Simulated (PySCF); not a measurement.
# CH3BF (SMILES C[B]F): levels of theory compared

We compute a comparison of 4 runs (UB3LYP/ANO-RCC-MB, UB3LYP/ANO-RCC-VDZ, UB3LYP/ANO-RCC-VDZP, UB3LYP/ANO-RCC-VTZP) of CH3BF. Input form: a Python script.

Program for the calculation: PySCF 2.14.0.

## Step 1: Starting point

CH3BF: 6 atoms, total charge 0, spin state doublet. SMILES: `C[B]F`. The coordinates come from a PBE0-D4/def2-TZVP relaxation.

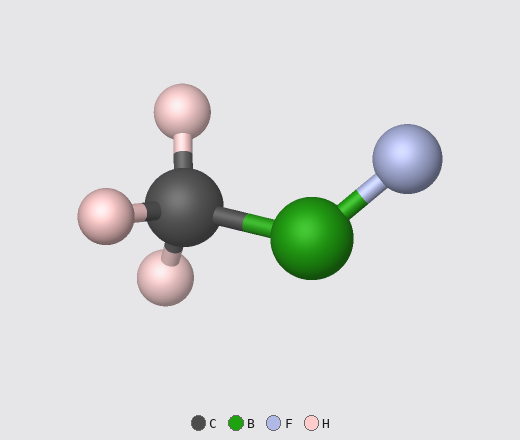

Viewed from a chosen angle; carbon dark grey, boron green, fluorine light blue, hydrogen pink.

## Step 2: The energy at UB3LYP/ANO-RCC-MB (sfX2C) (run 1)

calc.py reads:

```python
# C[B]F
from pyscf import gto, dft

mol = gto.Mole()
mol.atom = '''
C     -0.303700     0.310500    -0.173700
B      0.287400    -1.067600     0.235500
F      1.486600    -1.228900     0.739300
H     -1.223500     0.495700     0.389500
H      0.393200     1.138600    -0.009600
H     -0.597900     0.287900    -1.227200
'''
mol.verbose = 3
mol.spin = 1
mol.max_memory = 1860
mol.charge = 0
mol.basis = 'ano-rcc-mb'
mol.build()

calc0 = dft.UKS(mol, xc='b3lyp')
calc0 = calc0.x2c()
calc0.grids.level = 4
calc0.conv_tol = 1e-10
calc0.kernel()
if not calc0.converged:
    calc0 = calc0.newton().run(calc0.mo_coeff, calc0.mo_occ)

etot = calc0.e_tot
print(f'total energy: {etot:.8f} hartree')
```

Run with:

```sh
$ OMP_NUM_THREADS=1 python calc.py
```

Log:

```text
converged SCF energy = -164.609627448085  <S^2> = 0.75056267  2S+1 = 2.0005626
total energy: -164.60962745 hartree
```

Wall time 5.7 s (1 thread of Arm Neoverse V1, shared host); peak memory 0.2 GiB.

## Step 3: A single-point energy at UB3LYP/ANO-RCC-VDZ (sfX2C) (run 2)

input.xyz reads:

```xyz
6

C     -0.303700     0.310500    -0.173700
B      0.287400    -1.067600     0.235500
F      1.486600    -1.228900     0.739300
H     -1.223500     0.495700     0.389500
H      0.393200     1.138600    -0.009600
H     -0.597900     0.287900    -1.227200
```

run.py reads:

```python
# C[B]F
from pyscf import gto, dft

system = gto.Mole()
system.atom = 'input.xyz'
system.max_memory = 1860
system.charge = 0
system.spin = 1
system.verbose = 3
system.basis = 'ano-rcc-vdz'
system.build()

ks = dft.UKS(system)
ks.xc = 'b3lyp'
ks = ks.x2c()
ks.grids.level = 4
ks.conv_tol = 1e-10
ks.kernel()
if not ks.converged:
    ks = ks.newton().run(ks.mo_coeff, ks.mo_occ)

e_tot = ks.e_tot
print('E = %.10f Eh' % e_tot)
```

Run with:

```sh
$ OMP_NUM_THREADS=1 python run.py
```

Log:

```text
WARN: HOMO -0.150126135975948 >= LUMO -0.150126135975947

converged SCF energy = -164.722798618136  <S^2> = 0.75117828  2S+1 = 2.0011779
E = -164.7227986181 Eh
```

Wall time 7.8 s (1 thread of Arm Neoverse V1, shared host); peak memory 0.24 GiB.

Run 3 isn't shown in full; the table further down has it.

## Step 4: The energy at UB3LYP/ANO-RCC-VTZP (sfX2C) (run 4)

calc.py reads:

```python
# C[B]F
from pyscf import gto, dft

mol = gto.M(
    atom=[
    ('C', (-0.303700, 0.310500, -0.173700)),
    ('B', (0.287400, -1.067600, 0.235500)),
    ('F', (1.486600, -1.228900, 0.739300)),
    ('H', (-1.223500, 0.495700, 0.389500)),
    ('H', (0.393200, 1.138600, -0.009600)),
    ('H', (-0.597900, 0.287900, -1.227200)),
],
    verbose=4,
    spin=1,
    max_memory=1860,
    basis='ano-rcc-vtzp',
)

mf = dft.UKS(mol, xc='b3lyp')
mf = mf.x2c()
mf.grids.level = 4
mf.conv_tol = 1e-10
mf.kernel()
if not mf.converged:
    mf = mf.newton().run(mf.mo_coeff, mf.mo_occ)

etot = mf.e_tot
print('E(%s) = %.9f' % ('B3LYP', etot))
```

Run with:

```sh
$ OMP_NUM_THREADS=1 python calc.py
```

Log:

```text
PySCF version 2.14.0

[... 59 lines left out ...]
WARN: HOMO -0.153522496750915 >= LUMO -0.153522496750911
[... 46 lines left out ...]
converged SCF energy = -164.782319032883  <S^2> = 0.75145379  2S+1 = 2.0014533
E(B3LYP) = -164.782319033
```

Run time: 52 s. Hardware: 1 thread of Arm Neoverse V1, shared host; peak memory 0.79 GiB.

## Step 5: Overview of the runs

```tsv
run	level	energy (Eh)	dipole moment (D)	HOMO energy (eV)	LUMO energy (eV)	wall time
1	UB3LYP/ANO-RCC-MB (sfX2C)	-164.609627	1.32	-6.31	-1.91	5.7 s
2	UB3LYP/ANO-RCC-VDZ (sfX2C)	-164.722799	1.78	-5.56	-1.69	7.8 s
3	UB3LYP/ANO-RCC-VDZP (sfX2C)	-164.768667	1.46	-5.39	-1.51	15 s
4	UB3LYP/ANO-RCC-VTZP (sfX2C)	-164.782319	1.41	-5.47	-1.67	52 s
```

Convergence of the HOMO energy (highest over α and β) of doublet CH3BF with the basis set, against the last point:

```tsv
basis set	from the last (eV)	wall time
ANO-RCC-MB	-0.8414	5.7 s
ANO-RCC-VDZ	-0.0893	7.8 s
ANO-RCC-VDZP	+0.0726	15 s
ANO-RCC-VTZP	+0.0000	52 s
```

Convergence of the total energy of doublet CH3BF with the basis set, against the last point:

```tsv
basis set	from the last (mEh)	wall time
ANO-RCC-MB	+172.692	5.7 s
ANO-RCC-VDZ	+59.520	7.8 s
ANO-RCC-VDZP	+13.652	15 s
ANO-RCC-VTZP	+0.000	52 s
```

## Step 6: Results

```
                                 quantity          value
                      run 4: total energy  -164.78232 Eh
                     run 4: dipole moment         1.41 D
run 4: HOMO energy (highest over α and β)       -5.47 eV
 run 4: LUMO energy (lowest over α and β)       -1.67 eV
                              run 4: ⟨S²⟩          0.751
```

**Reading.** For the HOMO energy (highest over α and β) of doublet CH3BF to stay within 0.1 eV of the last point, ANO-RCC-VDZ is the first point of the series from which all later ones do (7.8 s against 52 s). The dipole moment (its size) runs from 1.32 D (UB3LYP/ANO-RCC-MB) to 1.78 D (UB3LYP/ANO-RCC-VDZ). In run 1 the basis is minimal, so the values are rough. All runs together took 80 s, the longest 52 s.
